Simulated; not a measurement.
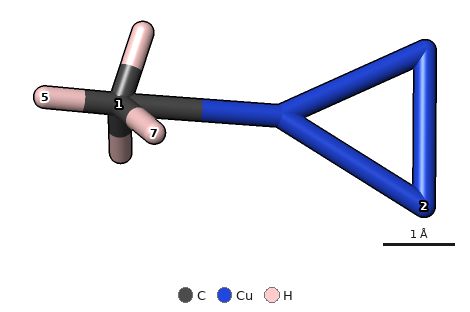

Fig. 1: The structure as given in the input (stick view, seen at a tilt; atoms are numbered from 1 in the order of the input). Sticks mark near contacts. Bond lengths as drawn: Cu–Cu 2.31 to 2.41 Å, C–Cu 2.34 Å and C–H 1.09 Å.

Geometry relaxation of CH₄Cu₃ (charge +1)

- system: CH₄Cu₃, charge +1
- method: RKS PBE-D4/def2-SVP

The geometry comes from this level: GFN2-xTB. Figures and captions count atoms from 1; the log counts them from 0 in places.

Input file:
```yaml
crystal:
  periodic: [false, false, false]
  atoms:
    - { symbol: C, position_ang: [-0.23689, 3.4484, 0.02294] }
    - { symbol: Cu, position_ang: [0.82244, -0.93922, 0.87285] }
    - { symbol: Cu, position_ang: [-0.07622, 1.11169, -0.00422] }
    - { symbol: Cu, position_ang: [-0.68623, -1.04632, -0.87434] }
    - { symbol: H, position_ang: [-0.29767, 4.53522, 0.00735] }
    - { symbol: H, position_ang: [-0.779, 3.11243, -0.86373] }
    - { symbol: H, position_ang: [0.82943, 3.21594, -0.01222] }
    - { symbol: H, position_ang: [-0.71191, 3.13728, 0.95483] }
total_charge: 1
basis:
  gaussian: { orbitals: def2-SVP }
hamiltonian:
  xc: pbe
  dispersion: d4
relax:
  f_tol: 0.03
  max_steps: 200
```

Launched with:
```bash
dft run input.yaml --threads 4 --pin off --max-ram 10240MiB --backend cpu --events-out ev --progress --plain --runs-dir out
```

The program's output:
```
The last accepted step is kept in [file] (removed where the run ends without a failure and the disk answers)
Engine: dft, x86_64-unknown-linux-gnu
Functional definition: PBE
  parameter kappa = 0.804
  parameter beta = 0.06672455060314922
  exchange = pbe_x(kappa = kappa, mu = beta*pi^2/3)
  correlation = pbe_c(beta = beta)
1542 factors; their error is unknown
mean field evaluation 1: about -134948.5999 eV, gradient 1.3e2 eV
mean field evaluation 2: about -133514.3636 eV, gradient 6.7e2 eV
mean field evaluation 4: about -134581.5095 eV, gradient 4.8e2 eV
mean field evaluation 8: about -134977.3441 eV, gradient 8.0e0 eV
mean field evaluation 16: about -134977.3808 eV, gradient 8.3e-2 eV
mean field -134977.38078631 eV, -4960.3272529423 hartree, gradient 9.5e-6 eV, S^2 0.000000; 0 other end points of the search recorded, 0 dependent functions left out
the calculation of the forces begins
reference -134977.38086611 eV, -4960.3272558749 hartree; 48, 48 occupied and 79, 79 virtual orbitals, 1542 factors
relax step   1: F+E_penalty+E_count = -134977.54492145 eV  Δ(F+E_penalty+E_count) = +0.000e0 eV  max|allowed force component| = 7.111e-1 eV/Å  Δτ_max = 0.0000 Å  (35 SCF iters, accepted)
these checks for a lower state are left out or cut short: starts, cluster_reference, orbital_swaps, neighbouring_geometries, increment
1542 factors; their error is unknown
mean field evaluation 32: about -134977.4649 eV, gradient 1.4e-5 eV
mean field -134977.46489373 eV, -4960.3303438328 hartree, gradient 1.4e-5 eV, S^2 0.000000; 0 other end points of the search recorded, 0 dependent functions left out
[... from here on the field's lines of each further geometry are left out, up to the last ...]
relax step   2: F+E_penalty+E_count = -134977.63234379 eV  Δ(F+E_penalty+E_count) = -8.742e-2 eV  max|allowed force component| = 2.545e-1 eV/Å  Δτ_max = 0.0885 Å  (34 SCF iters, accepted)
relax step   3: F+E_penalty+E_count = -134977.65825204 eV  Δ(F+E_penalty+E_count) = -2.591e-2 eV  max|allowed force component| = 9.116e-2 eV/Å  Δτ_max = 0.1126 Å  (34 SCF iters, accepted)
relax step   4: F+E_penalty+E_count = -134977.66117435 eV  Δ(F+E_penalty+E_count) = -2.922e-3 eV  max|allowed force component| = 3.363e-1 eV/Å  Δτ_max = 0.0939 Å  (32 SCF iters, accepted)
relax step   5: F+E_penalty+E_count = -134977.66356313 eV  Δ(F+E_penalty+E_count) = -2.389e-3 eV  max|allowed force component| = 1.997e-1 eV/Å  Δτ_max = 0.0276 Å  (31 SCF iters, accepted)
relax step   6: F+E_penalty+E_count = -134977.67107304 eV  Δ(F+E_penalty+E_count) = -7.510e-3 eV  max|allowed force component| = 2.466e-1 eV/Å  Δτ_max = 0.0890 Å  (32 SCF iters, accepted)
relax step   7: F+E_penalty+E_count = -134977.68630928 eV  Δ(F+E_penalty+E_count) = -1.524e-2 eV  max|allowed force component| = 2.697e-2 eV/Å  Δτ_max = 0.1746 Å  (32 SCF iters, accepted)
relax step   8: F+E_penalty+E_count = -134977.65764224 eV  Δ(F+E_penalty+E_count) = +2.867e-2 eV  max|allowed force component| = 9.216e-1 eV/Å  Δτ_max = 0.1951 Å  (32 SCF iters, rejected (line search))
relax step   9: F+E_penalty+E_count = -134977.68996507 eV  Δ(F+E_penalty+E_count) = -3.656e-3 eV  max|allowed force component| = 5.340e-2 eV/Å  Δτ_max = 0.0625 Å  (32 SCF iters, accepted)
relax step  10: F+E_penalty+E_count = -134977.69247858 eV  Δ(F+E_penalty+E_count) = -2.514e-3 eV  max|allowed force component| = 2.290e-1 eV/Å  Δτ_max = 0.0975 Å  (32 SCF iters, accepted)
relax step  11: F+E_penalty+E_count = -134977.69718171 eV  Δ(F+E_penalty+E_count) = -4.703e-3 eV  max|allowed force component| = 1.672e-1 eV/Å  Δτ_max = 0.1124 Å  (31 SCF iters, accepted)
relax step  12: F+E_penalty+E_count = -134977.69902414 eV  Δ(F+E_penalty+E_count) = -1.842e-3 eV  max|allowed force component| = 1.401e-1 eV/Å  Δτ_max = 0.0613 Å  (33 SCF iters, accepted)
relax step  13: F+E_penalty+E_count = -134977.70198863 eV  Δ(F+E_penalty+E_count) = -2.964e-3 eV  max|allowed force component| = 5.266e-3 eV/Å  Δτ_max = 0.0503 Å  (32 SCF iters, accepted)
relax step  14: F+E_penalty+E_count = -134977.70072910 eV  Δ(F+E_penalty+E_count) = +1.260e-3 eV  max|allowed force component| = 1.561e-1 eV/Å  Δτ_max = 0.0944 Å  (32 SCF iters, rejected (line search))
relax step  15: F+E_penalty+E_count = -134977.70257974 eV  Δ(F+E_penalty+E_count) = -5.911e-4 eV  max|allowed force component| = 3.789e-2 eV/Å  Δτ_max = 0.0453 Å  (32 SCF iters, accepted)
relax step  16: F+E_penalty+E_count = -134977.70281834 eV  Δ(F+E_penalty+E_count) = -2.386e-4 eV  max|allowed force component| = 6.508e-2 eV/Å  Δτ_max = 0.0619 Å  (33 SCF iters, accepted)
relax step  17: F+E_penalty+E_count = -134977.70311395 eV  Δ(F+E_penalty+E_count) = -2.956e-4 eV  max|allowed force component| = 3.860e-2 eV/Å  Δτ_max = 0.0047 Å  (34 SCF iters, accepted)
the calculation of the forces begins
reference -134977.53396112 eV, -4960.3328820127 hartree; 48, 48 occupied and 79, 79 virtual orbitals, 1542 factors
relax step  18: F+E_penalty+E_count = -134977.70331082 eV  Δ(F+E_penalty+E_count) = -1.969e-4 eV  max|allowed force component| = 1.305e-3 eV/Å  Δτ_max = 0.0150 Å  (33 SCF iters, accepted)
1542 factors; their error is unknown
mean field evaluation 160: about -134977.5338 eV, gradient 2.1e-1 eV
```

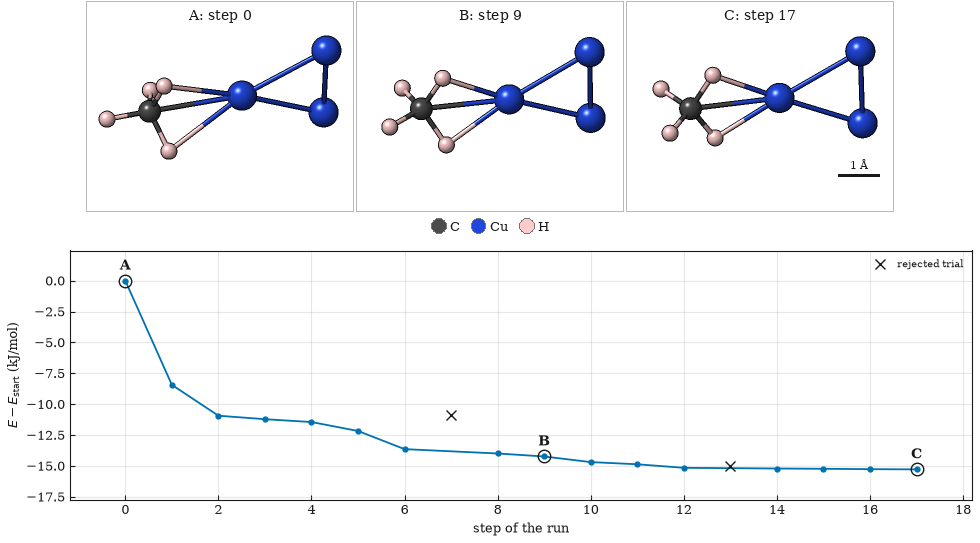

Fig. 2: Frames of the relaxation (ball-and-stick view, seen at a tilt) above the curves, on which the letters mark them (the first geometry is step 0 here and step 1 in the log).

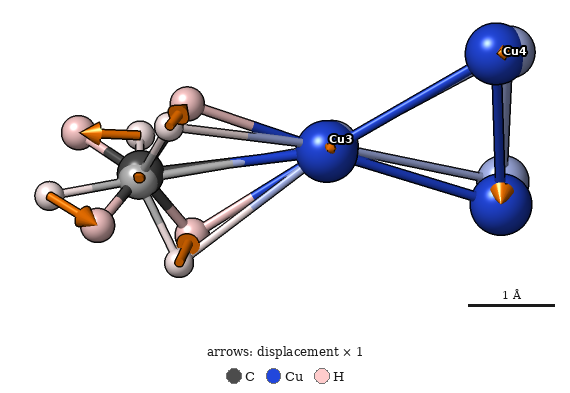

Fig. 3: Start (faint) and end (solid) with the displacements as orange arrows, at true length (ball-and-stick view, seen at a tilt). The two geometries are laid on each other by the best rigid fit. The atom that moves furthest after the best rigid fit is H5 (0.81 Å). Largest moves by element: H 0.81 Å, Cu 0.45 Å, C 0.12 Å. Among the contacts that change: Cu3–H6 2.288 → 1.904 Å, C1–Cu3 2.342 → 2.219 Å, Cu3–Cu4 2.405 → 2.348 Å, Cu2–Cu3 2.405 → 2.348 Å. Among the angles that change: Cu3–C1–H5 178.3° → 126.4°, Cu3–C1–H8 75.8° → 122.2°, Cu4–Cu3–H7 157.4° → 178.1°. After 17 geometry steps the energy has fallen by 15.3 kJ/mol. Largest force component: 0.71 eV/Å at the start, 0.0013 eV/Å at the end. The line search rejected the trial steps at points 7, 13 (counted from 0) and went back. (Atoms are counted from 1 in the order of the input.)

```
mean field -134977.53387985 eV, -4960.3328790260 hartree, gradient 3.7e-5 eV, S^2 0.000000; 1 other end points of the search recorded, 0 dependent functions left out
the calculation of the forces begins
reference -134977.53396112 eV, -4960.3328820127 hartree; 48, 48 occupied and 79, 79 virtual orbitals, 1542 factors
Total energy: -134977.70339209 eV, -4960.3391084860 hartree
Atom 0 at    -0.299961     3.391375     0.128157 Å, force     0.000853    -0.000561     0.000549 eV/Å
Atom 1 at     1.102212    -0.786695     0.469131 Å, force     0.000281     0.000412    -0.001022 eV/Å
Atom 2 at    -0.032259     1.197588    -0.067973 Å, force     0.000001    -0.000992    -0.000431 eV/Å
Atom 3 at    -0.705283    -0.878715    -0.933264 Å, force     0.000129    -0.000090     0.000421 eV/Å
Atom 4 at     0.130241     4.166693    -0.531760 Å, force     0.000355    -0.001159    -0.000339 eV/Å
Atom 5 at    -0.997589     2.777049    -0.512559 Å, force    -0.000268     0.000631     0.000441 eV/Å
Atom 6 at     0.572854     2.867464     0.616446 Å, force    -0.001305     0.000699     0.001100 eV/Å
Atom 7 at    -0.906266     3.840661     0.935283 Å, force    -0.000045     0.001060    -0.000718 eV/Å
Dipole moment:    -0.028600     0.237283     0.020593 e Å
```

Trajectory as extended XYZ (Å, eV, eV/Å), 18 frames, from step=1 to step=18:
```
8
Properties=species:S:1:pos:R:3:forces:R:3 step=1 energy=-134977.54492
C    -0.2369    3.4484    0.0229    0.0104  -0.3630   0.0324
Cu    0.8224   -0.9392    0.8729   -0.1845   0.2723  -0.1927
Cu   -0.0762    1.1117   -0.0042    0.0104  -0.0634   0.0101
Cu   -0.6862   -1.0463   -0.8743    0.1442   0.3010   0.1884
H    -0.2977    4.5352    0.0073   -0.0383   0.6724  -0.0182
H    -0.7790    3.1124   -0.8637   -0.3501  -0.3040  -0.5929
H     0.8294    3.2159   -0.0122    0.7111  -0.2398  -0.0301
H    -0.7119    3.1373    0.9548   -0.3034  -0.2754   0.6031
8
Properties=species:S:1:pos:R:3:forces:R:3 step=2 energy=-134977.63234
C    -0.2346    3.4074    0.0233    0.0030  -0.2257   0.0270
Cu    0.8141   -0.8540    0.8689   -0.0949   0.1322  -0.1002
Cu   -0.0784    1.1612   -0.0018    0.0019   0.0495   0.0054
Cu   -0.6890   -0.9579   -0.8717    0.0747   0.1510   0.0970
H    -0.2948    4.5086    0.0039   -0.0050   0.1418  -0.0104
H    -0.7831    3.0587   -0.8745   -0.1276  -0.1000  -0.2138
H     0.8456    3.1632   -0.0122    0.2545  -0.0708  -0.0114
H    -0.7158    3.0882    0.9676   -0.1066  -0.0779   0.2064
8
Properties=species:S:1:pos:R:3:forces:R:3 step=3 energy=-134977.65825
C    -0.2314    3.3472    0.0246   -0.0120   0.0411   0.0284
Cu    0.8038   -0.7483    0.8621    0.0082  -0.0319   0.0059
Cu   -0.0813    1.2359    0.0021    0.0112  -0.0912  -0.0035
Cu   -0.6930   -0.8454   -0.8702   -0.0052  -0.0230  -0.0076
H    -0.2899    4.4508   -0.0053   -0.0003   0.0415  -0.0107
H    -0.7853    2.9929   -0.8801   -0.0376   0.0108  -0.0550
H     0.8593    3.1044   -0.0092    0.0612   0.0260  -0.0004
H    -0.7182    3.0378    0.9795   -0.0255   0.0267   0.0428
8
Properties=species:S:1:pos:R:3:forces:R:3 step=4 energy=-134977.66117
C    -0.2398    3.3427    0.0449   -0.0217   0.3363  -0.1597
Cu    0.8073   -0.7789    0.8382    0.0086  -0.0280   0.0060
Cu   -0.0423    1.2262   -0.0106    0.0154  -0.0167  -0.0161
Cu   -0.6965   -0.8368   -0.8902   -0.0079  -0.0352  -0.0098
H    -0.2793    4.4446   -0.0825    0.0243  -0.0636  -0.0064
H    -0.8009    2.9499   -0.8420   -0.0142  -0.0631  -0.0151
H     0.8516    3.1026    0.0368    0.0803  -0.0563   0.0151
H    -0.7362    3.1252    1.0087   -0.0848  -0.0735   0.1860
8
Properties=species:S:1:pos:R:3:forces:R:3 step=5 energy=-134977.66356
C    -0.2439    3.3445    0.0512   -0.0304   0.1998  -0.0917
Cu    0.8107   -0.7763    0.8307    0.0090  -0.0236   0.0047
Cu   -0.0308    1.2303   -0.0259    0.0205  -0.0411  -0.0156
Cu   -0.6975   -0.8352   -0.8931   -0.0080  -0.0310  -0.0100
H    -0.2665    4.4391   -0.1063    0.0193   0.0482  -0.0217
H    -0.8076    2.9345   -0.8261   -0.0341  -0.0573  -0.0457
H     0.8445    3.0895    0.0560    0.1030  -0.0514   0.0136
H    -0.7449    3.1491    1.0170   -0.0792  -0.0436   0.1664
8
Properties=species:S:1:pos:R:3:forces:R:3 step=6 energy=-134977.67107
C    -0.2565    3.3540    0.0670   -0.0660  -0.0992   0.0433
Cu    0.8278   -0.7803    0.8057    0.0102  -0.0162   0.0017
Cu   -0.0052    1.2288   -0.0598    0.0202  -0.0223  -0.0174
Cu   -0.6952   -0.8423   -0.9039   -0.0069  -0.0197  -0.0086
H    -0.2214    4.4260   -0.1754    0.0198   0.2466  -0.0637
H    -0.8360    2.9041   -0.7819   -0.0281  -0.0512  -0.0529
H     0.8213    3.0533    0.1147    0.1161  -0.0583  -0.0042
H    -0.7709    3.2318    1.0370   -0.0655   0.0203   0.1019
8
Properties=species:S:1:pos:R:3:forces:R:3 step=7 energy=-134977.68631
C    -0.2740    3.3682    0.0931   -0.0059   0.0263  -0.0104
Cu    0.8838   -0.7911    0.7409    0.0033  -0.0071  -0.0119
Cu    0.0113    1.2157   -0.1000    0.0033   0.0253   0.0002
Cu   -0.6972   -0.8653   -0.9159    0.0041  -0.0045   0.0007
H    -0.1373    4.3996   -0.2869    0.0201  -0.0270  -0.0180
H    -0.8787    2.8601   -0.7104    0.0045  -0.0091   0.0142
H     0.7790    2.9905    0.2310   -0.0167  -0.0118   0.0066
H    -0.8229    3.3978    1.0515   -0.0128   0.0079   0.0187
8
Properties=species:S:1:pos:R:3:forces:R:3 step=8 energy=-134977.65764 accepted=F
C    -0.2944    3.3814    0.1208    0.2222   0.6382  -0.1082
Cu    0.9521   -0.7976    0.6610   -0.0137   0.0054  -0.0336
Cu    0.0155    1.2088   -0.1227   -0.0221   0.0035   0.0391
Cu   -0.6930   -0.8781   -0.9354    0.0249   0.0086   0.0148
H    -0.0326    4.3544   -0.4207   -0.2497  -0.9216   0.5471
H    -0.9293    2.8081   -0.6273    0.0373   0.1574   0.1735
H     0.7247    2.9142    0.3632   -0.4054   0.2537  -0.0019
H    -0.8790    3.5842    1.0646    0.4064  -0.1452  -0.6307
8
Properties=species:S:1:pos:R:3:forces:R:3 step=9 energy=-134977.68996
C    -0.2808    3.3717    0.0979   -0.0090   0.0106   0.0330
Cu    0.9096   -0.7916    0.7109    0.0032  -0.0018  -0.0076
Cu    0.0025    1.2196   -0.0868    0.0095  -0.0270  -0.0115
Cu   -0.6924   -0.8594   -0.9242    0.0003  -0.0008   0.0008
H    -0.0981    4.3773   -0.3301   -0.0168  -0.0385   0.0200
H    -0.8952    2.8441   -0.6859   -0.0107   0.0080   0.0039
H     0.7568    2.9637    0.2709    0.0052   0.0012   0.0148
H    -0.8383    3.4500    1.0507    0.0183   0.0481  -0.0534
8
Properties=species:S:1:pos:R:3:forces:R:3 step=10 energy=-134977.69248
C    -0.2873    3.3754    0.1064    0.0070   0.1940   0.0765
Cu    0.9449   -0.8022    0.6663   -0.0024   0.0102  -0.0094
Cu   -0.0031    1.2152   -0.0759    0.0076  -0.0467  -0.0094
Cu   -0.6889   -0.8595   -0.9368    0.0014   0.0047   0.0041
H    -0.0549    4.3466   -0.3889   -0.0455  -0.2290   0.1072
H    -0.9177    2.8201   -0.6482    0.0024   0.0330   0.0412
H     0.7314    2.9351    0.3357   -0.1013   0.0657   0.0078
H    -0.8605    3.5447    1.0449    0.1307  -0.0319  -0.2181
8
Properties=species:S:1:pos:R:3:forces:R:3 step=11 energy=-134977.69718
C    -0.2920    3.3776    0.1156    0.0132  -0.0376  -0.0222
Cu    0.9876   -0.7856    0.6074    0.0647  -0.1082   0.0377
Cu    0.0012    1.2029   -0.0829   -0.0336   0.1672  -0.0048
Cu   -0.6958   -0.8497   -0.9420   -0.0315  -0.0796  -0.0391
H     0.0016    4.2806   -0.4478    0.0227   0.0544  -0.0458
H    -0.9475    2.7927   -0.5927    0.0167  -0.0069   0.0111
H     0.6850    2.9105    0.4350   -0.0104  -0.0101   0.0009
H    -0.8760    3.6464    1.0109   -0.0417   0.0207   0.0621
8
Properties=species:S:1:pos:R:3:forces:R:3 step=12 energy=-134977.69902
C    -0.2951    3.3954    0.1195    0.0041  -0.0208   0.0140
Cu    1.0241   -0.8211    0.5734   -0.0614   0.0921  -0.0472
Cu   -0.0161    1.2052   -0.0771    0.0232  -0.1401  -0.0004
Cu   -0.6960   -0.8862   -0.9408    0.0388   0.0705   0.0439
H     0.0326    4.2722   -0.4700   -0.0014  -0.0084   0.0022
H    -0.9532    2.7992   -0.5753   -0.0287  -0.0035  -0.0172
H     0.6579    2.9074    0.4755    0.0147   0.0040   0.0211
H    -0.8902    3.7032    0.9982    0.0107   0.0063  -0.0163
8
Properties=species:S:1:pos:R:3:forces:R:3 step=13 energy=-134977.70199
C    -0.2961    3.3898    0.1223    0.0010   0.0020   0.0022
Cu    1.0433   -0.7994    0.5437    0.0053   0.0018  -0.0002
Cu   -0.0193    1.2005   -0.0762   -0.0011   0.0032   0.0002
Cu   -0.6984   -0.8748   -0.9394   -0.0034   0.0008  -0.0025
H     0.0607    4.2382   -0.4906    0.0030  -0.0033  -0.0037
H    -0.9678    2.7877   -0.5559   -0.0031  -0.0037  -0.0005
H     0.6363    2.8918    0.5182   -0.0008  -0.0036   0.0052
H    -0.8948    3.7416    0.9814   -0.0009   0.0028  -0.0009
8
Properties=species:S:1:pos:R:3:forces:R:3 step=14 energy=-134977.70073 accepted=F
C    -0.3006    3.3946    0.1300    0.1149   0.0648   0.0006
Cu    1.0871   -0.7942    0.4889   -0.0132   0.0011  -0.0141
Cu   -0.0266    1.1950   -0.0734    0.0018   0.0262   0.0158
Cu   -0.7020   -0.8772   -0.9422    0.0125  -0.0057   0.0082
H     0.1135    4.1835   -0.5362   -0.0791  -0.1537   0.1561
H    -0.9909    2.7723   -0.5137   -0.0067   0.0394   0.0264
H     0.5914    2.8712    0.5986   -0.1394   0.1046  -0.0549
H    -0.9080    3.8302    0.9514    0.1092  -0.0767  -0.1381
8
Properties=species:S:1:pos:R:3:forces:R:3 step=15 energy=-134977.70258
C    -0.2977    3.3901    0.1243    0.0171   0.0272   0.0184
Cu    1.0659   -0.7947    0.5162   -0.0006  -0.0014  -0.0040
Cu   -0.0252    1.1987   -0.0723    0.0011   0.0099   0.0010
Cu   -0.7008   -0.8753   -0.9389    0.0016  -0.0035   0.0015
H     0.0875    4.2123   -0.5089   -0.0136  -0.0379   0.0199
H    -0.9802    2.7819   -0.5388    0.0108   0.0062   0.0080
H     0.6146    2.8816    0.5566   -0.0366   0.0120  -0.0152
H    -0.9003    3.7809    0.9653    0.0201  -0.0125  -0.0296
8
Properties=species:S:1:pos:R:3:forces:R:3 step=16 energy=-134977.70282
C    -0.3001    3.3911    0.1287    0.0482   0.0437   0.0118
Cu    1.0964   -0.7876    0.4771   -0.0036  -0.0051  -0.0049
Cu   -0.0330    1.1965   -0.0663    0.0023   0.0161   0.0044
Cu   -0.7034   -0.8757   -0.9377    0.0035  -0.0094   0.0021
H     0.1232    4.1727   -0.5331   -0.0317  -0.0610   0.0619
H    -0.9945    2.7751   -0.5149   -0.0035   0.0109   0.0121
H     0.5821    2.8682    0.6077   -0.0651   0.0429  -0.0249
H    -0.9068    3.8351    0.9420    0.0499  -0.0380  -0.0625
8
Properties=species:S:1:pos:R:3:forces:R:3 step=17 energy=-134977.70311
C    -0.2998    3.3909    0.1275    0.0253   0.0318   0.0132
Cu    1.0952   -0.7882    0.4781    0.0009  -0.0020  -0.0008
Cu   -0.0326    1.1972   -0.0665    0.0020   0.0071   0.0002
Cu   -0.7034   -0.8772   -0.9360   -0.0007  -0.0036  -0.0001
H     0.1223    4.1755   -0.5295   -0.0204  -0.0386   0.0308
H    -0.9945    2.7768   -0.5173    0.0045   0.0069   0.0075
H     0.5825    2.8698    0.6051   -0.0361   0.0170  -0.0159
H    -0.9056    3.8306    0.9421    0.0245  -0.0185  -0.0349
8
Properties=species:S:1:pos:R:3:forces:R:3 step=18 energy=-134977.70331
C    -0.3000    3.3914    0.1282    0.0009  -0.0006   0.0005
Cu    1.1022   -0.7867    0.4691    0.0003   0.0004  -0.0010
Cu   -0.0323    1.1976   -0.0680    0.0000  -0.0010  -0.0004
Cu   -0.7053   -0.8787   -0.9333    0.0001  -0.0001   0.0004
H     0.1302    4.1667   -0.5318    0.0004  -0.0012  -0.0003
H    -0.9976    2.7770   -0.5126   -0.0003   0.0006   0.0004
H     0.5729    2.8675    0.6164   -0.0013   0.0007   0.0011
H    -0.9063    3.8407    0.9353    0.0000   0.0011  -0.0007
```

Key numbers:

| quantity | value |
| --- | --- |
| outcome | converged |
| total energy | −134977.7034 eV |
| mean-field energy | −134977.5340 eV |
| SCF solution under orbital rotations | stable |
| largest force (length of the vector) at the end | 0.002 eV/Å |
| hardware | 4 threads of Intel Xeon (Granite Rapids), 128 GiB of memory available, shared host |
| wall time | 19 s (CPU time 66 s) |
| peak memory | 0.24 GiB |
